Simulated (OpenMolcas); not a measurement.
# One shape, several levels: [B2H7]−

Wanted: a comparison of 6 runs (HF/STO-3G, HF/3-21G, PBE/cc-pVDZ, PBE0/def2-SVP, MP2/6-31G*, CCSD/def2-TZVP) of [B2H7]−. 

Program for the calculation: OpenMolcas 26.06.

8 further runs of the same task are left out: 2 that didn't finish, 6 set aside as unsound or not needed.

## (1) Starting point

The species is [B2H7]− (9 atoms), meant as a singlet with charge -1. The shape is that of a GFN2-xTB optimisation.

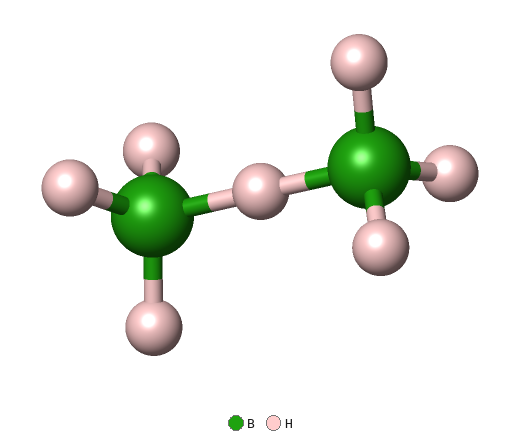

The structure, seen from a chosen angle (boron green, hydrogen pink).

## (2) Energy and gradient at HF/STO-3G (run 1)

run.inp reads:

```
&GATEWAY
 BASLIB = $CurrDir
 COORD
 9
 angstrom
 B        0.998980       0.432440      -0.745020
 H       -0.001410       0.003060       0.001110
 B       -0.997930      -0.431900       0.744300
 H        0.693930       1.535020      -1.106020
 H        1.967190       0.430160      -0.036430
 H        1.091060      -0.342710      -1.656210
 H       -1.902880      -0.657850      -0.011110
 H       -1.250220       0.453020       1.515040
 H       -0.598710      -1.421240       1.294350
 BASIS = STO-3G
 GROUP = NoSym

&SEWARD

&SCF
 CHARGE = -1
 THRESHOLDS = 1e-10 1e-07 1e-07 1e-05
 PRORBITALS = 1 2

&ALASKA
```

The basis set STO-3G is read from a file made from the Basis Set Exchange's data (not shown).

Started as:

```sh
$ export MOLCAS_MEM=1860
$ pymolcas run.inp > run.log
```

Output:

```text
--- Start Module: gateway ---
[...]
--- Stop Module: gateway /rc=_RC_ALL_IS_WELL_ ---
[...]
      Basis functions           17
[...]
--- Start Module: scf ---
[...]
       Convergence after  11 Iterations
[...]
::    Total SCF energy                                -52.6834937259
[...]
      Total spin, S                                     0.0000000000
[...]
      Total electronic charge=   18.000000
      Total            charge=   -1.000000
[...]
      Dipole Moment (debye):
      Origin of the operator (angstrom)=    0.0004    0.0002   -0.0002
                   X=  1.3431E-02               Y=  7.5846E-03               Z= -9.6265E-03           Total=  1.8182E-02
      Center of Charge (angstrom)
[...]
 *              Molecular gradients               *
 **************************************************
  Irreducible representation: a
 ------------------------------------------------------------------------------------------
                              X                       Y                       Z
 ------------------------------------------------------------------------------------------
  B1               -1.83586047584341E-02   -7.82600352523971E-03    1.36883761577519E-02
  H2               -4.00769800156479E-04   -1.25140048114404E-04    2.16807570775214E-04
  B3                1.90479033569041E-02    8.33549012874601E-03   -1.42320526021069E-02
  H4               -1.52260298121348E-03    2.06905936711004E-02   -9.00105799884343E-03
  H5                2.05782921191062E-02    1.57764166963503E-03    9.55387638947425E-03
  H6                5.27506273323070E-03   -1.18697887076096E-02   -1.86940456805662E-02
  H7               -1.96162642832853E-02   -5.65632292403329E-03   -1.05020132380389E-02
  H8               -8.20832549883310E-03    1.38705087742665E-02    1.64003192865150E-02
[...]
```

Run time: 1.6 s. Hardware: 1 thread of Arm Neoverse V2, shared host; peak memory 0.37 GiB.

## (3) Energy and gradient at HF/3-21G (run 2)

test.input reads:

```
* B2H7 Hartree-Fock

&GATEWAY
 BasLib=$CurrDir
 Coord
 9
 angstrom
 B        0.998980       0.432440      -0.745020
 H       -0.001410       0.003060       0.001110
 B       -0.997930      -0.431900       0.744300
 H        0.693930       1.535020      -1.106020
 H        1.967190       0.430160      -0.036430
 H        1.091060      -0.342710      -1.656210
 H       -1.902880      -0.657850      -0.011110
 H       -1.250220       0.453020       1.515040
 H       -0.598710      -1.421240       1.294350
 Basis=3-21G
 Group=NoSym

&SEWARD

&SCF
 Charge=-1
 Thresholds=1e-10 1e-07 1e-07 1e-05
 PrOrbitals=1 1

&ALASKA
```

The basis set 3-21G is read from a file made from the Basis Set Exchange's data (not shown).

Started as:

```sh
$ export MOLCAS_MEM=1860
$ pymolcas test.input > test.log
```

Output:

```text
--- Start Module: gateway ---
[...]
--- Stop Module: gateway /rc=_RC_ALL_IS_WELL_ ---
[...]
      Basis functions           32
[...]
--- Start Module: scf ---
[...]
       Convergence after  12 Iterations
[...]
::    Total SCF energy                                -53.0940148837
[...]
      Total spin, S                                     0.0000000000
[...]
      Total electronic charge=   18.000000
      Total            charge=   -1.000000
[...]
      Dipole Moment (debye):
      Origin of the operator (angstrom)=    0.0004    0.0002   -0.0002
                   X=  1.4103E-02               Y=  7.1917E-03               Z= -1.0390E-02           Total=  1.8936E-02
      Center of Charge (angstrom)
[...]
 *              Molecular gradients               *
 **************************************************
  Irreducible representation: a
 ------------------------------------------------------------------------------------------
                              X                       Y                       Z
 ------------------------------------------------------------------------------------------
  B1               -4.74879006826789E-03   -1.96038462848372E-03    3.51858382075626E-03
  H2               -3.53432396349826E-04   -1.47178818771895E-04    2.05640325696249E-04
  B3                5.22257390452929E-03    2.30024528912859E-03   -3.90810598068453E-03
  H4                5.05878001421234E-03   -5.66869565315331E-03    5.52920510794586E-05
  H5               -2.99248656950213E-03    1.30874371108650E-03   -6.74365035639790E-03
  H6                2.42585022462821E-03    6.21647366719413E-03    3.35646255406896E-03
  H7                2.52738952272091E-03   -2.78245014330158E-05    6.91733045975629E-03
  H8               -1.57617929166665E-03   -6.80602359843596E-03   -2.42609230747615E-03
[...]
```

Wall time 1.7 s (1 thread of Arm Neoverse V2, shared host); peak memory 0.37 GiB.

Run 3 isn't shown in full; the table further down has it.

## (4) Energy and gradient at PBE0/def2-SVP (run 4)

calc.inp reads:

```
&gateway
  baslib=$CurrDir
  coord
  9
  angstrom
  B        0.998980       0.432440      -0.745020
  H       -0.001410       0.003060       0.001110
  B       -0.997930      -0.431900       0.744300
  H        0.693930       1.535020      -1.106020
  H        1.967190       0.430160      -0.036430
  H        1.091060      -0.342710      -1.656210
  H       -1.902880      -0.657850      -0.011110
  H       -1.250220       0.453020       1.515040
  H       -0.598710      -1.421240       1.294350
  basis=def2-SVP
  group=NoSym

&seward
  gridinput
  Grid=UltraFine
  End of Grid

&scf
  charge=-1
  ksdft=PBE0
  thresholds=1e-10 1e-07 1e-07 1e-05
  prorbitals=1 1

&alaska
```

The basis set def2-SVP is read from a file made from the Basis Set Exchange's data (not shown).

Started as:

```sh
$ export MOLCAS_MEM=1860
$ pymolcas calc.inp > calc.log
```

Output:

```text
--- Start Module: gateway ---
[...]
--- Stop Module: gateway /rc=_RC_ALL_IS_WELL_ ---
[...]
      Basis functions           63
[...]
--- Start Module: scf ---
[...]
       Convergence after  14 Iterations
[...]
::    Total KS-DFT energy                             -53.7740611756
[...]
      Total spin, S                                     0.0000000000
[...]
      Total electronic charge=   18.000000
      Total            charge=   -1.000000
[...]
      Dipole Moment (debye):
      Origin of the operator (angstrom)=    0.0004    0.0002   -0.0002
                   X=  1.0829E-02               Y=  6.9351E-03               Z= -8.1299E-03           Total=  1.5213E-02
      Center of Charge (angstrom)
[...]
 *              Molecular gradients               *
 **************************************************
  Irreducible representation: a
 ------------------------------------------------------------------------------------------
                              X                       Y                       Z
 ------------------------------------------------------------------------------------------
  B1                2.21491320267164E-04    2.33211525042409E-04   -1.98291984920163E-04
  H2               -3.95065943669607E-04   -2.29074383436357E-04    2.55688262853861E-04
  B3                2.91078637259190E-04    1.91218961438477E-04   -2.34134914075868E-04
  H4                6.77110095038869E-03   -1.12681356772606E-02    1.79386051992880E-03
  H5               -7.82053236256353E-03    1.37537403611462E-03   -1.04881777621352E-02
  H6                2.09979427928758E-03    1.02477756607948E-02    7.93534292028020E-03
  H7                7.00344645841011E-03    1.06769377417237E-03    1.08925593802607E-02
  H8               -4.35921068990930E-04   -1.13912142935215E-02   -6.26126466204502E-03
[...]
```

Run time: 21 s. Hardware: 1 thread of Arm Neoverse V2, shared host; peak memory 0.4 GiB.

Run 5 isn't shown in full; the table further down has it.

## (5) The energy at CCSD/def2-TZVP (Cholesky decomposition) (run 6)

run.input reads:

```
&GATEWAY
 Coord
 9
 angstrom
 B        0.998980       0.432440      -0.745020
 H       -0.001410       0.003060       0.001110
 B       -0.997930      -0.431900       0.744300
 H        0.693930       1.535020      -1.106020
 H        1.967190       0.430160      -0.036430
 H        1.091060      -0.342710      -1.656210
 H       -1.902880      -0.657850      -0.011110
 H       -1.250220       0.453020       1.515040
 H       -0.598710      -1.421240       1.294350
 Basis=def2-TZVP
 Group=NoSym

&SEWARD
 Low

&SCF
 Charge=-1
 PrOrbitals=1 2

&CHCC
 Frozen=2
```

Started as:

```sh
$ export MOLCAS_MEM=800
$ pymolcas run.input > run.log
```

Output:

```text
--- Start Module: gateway ---
[...]
--- Stop Module: gateway /rc=_RC_ALL_IS_WELL_ ---
[...]
      Basis functions          104
[...]
--- Start Module: scf ---
[...]
       Convergence after  12 Iterations
[...]
::    Total SCF energy                                -53.4219734594
[...]
      Total spin, S                                     0.0000000000
[...]
      Total electronic charge=   18.000000
      Total            charge=   -1.000000
[...]
      Dipole Moment (debye):
      Origin of the operator (angstrom)=    0.0004    0.0002   -0.0002
                   X=  1.4155E-02               Y=  8.0113E-03               Z= -1.0547E-02           Total=  1.9385E-02
      Center of Charge (angstrom)
[...]
--- Stop Module: scf /rc=_RC_ALL_IS_WELL_ ---
[...]
--- Start Module: chcc ---
[...]
--- Stop Module: chcc /rc=_RC_ALL_IS_WELL_ ---
[...]
```

Run time: 60 s. Hardware: 1 thread of Arm Neoverse V2, shared host.

## (6) Overview of the runs

| run | level | integration grid | task | energy (Eh) | HOMO energy (eV) | LUMO energy (eV) | HOMO–LUMO gap (eV) | wall time |
| --- | --- | --- | --- | --- | --- | --- | --- | --- |
| 1 | HF/STO-3G | – | gradient | -52.683494 | -4.94 | 14.78 | 19.71 | 1.6 s |
| 2 | HF/3-21G | – | gradient | -53.094015 | -6.63 | 10.08 | 16.71 | 1.7 s |
| 3 | PBE/cc-pVDZ | UltraFine | gradient | -53.783031 | -1.79 | 4.63 | 6.42 | 24 s |
| 4 | PBE0/def2-SVP | UltraFine | gradient | -53.774061 | -3.24 | 5.70 | 8.95 | 21 s |
| 5 | MP2/6-31G* (spherical functions) | – | energy | -53.584085 | -6.66 | 10.33 | 16.99 | 1.8 s |
| 6 | CCSD/def2-TZVP (Cholesky decomposition) | – | energy | -53.748792 | -6.88 | 7.61 | 14.49 | 60 s |

## (7) Outcome

| quantity | value |
| --- | --- |
| run 6: total energy | -53.74879 Eh |
| run 6: HOMO energy (Hartree–Fock orbitals) | -6.88 eV |
| run 6: LUMO energy (Hartree–Fock orbitals) | 7.61 eV |
| run 6: HOMO–LUMO gap (to an unbound level, set by the basis) | 14.49 eV |
| run 6: correlation energy (2 core orbitals frozen) | -326.8 mEh |

Over runs 1, 2, 3, 4 the HOMO–LUMO gap runs from 6.42 eV (PBE/cc-pVDZ) to 19.71 eV (HF/STO-3G). The two ends differ in method and basis. The empty levels of an anion lie above zero and hang on the basis. Totals of different functionals can't be ranked against each other. In run 1 the basis is minimal, so the values are rough. All runs together took 1.8 min, the longest 60 s.
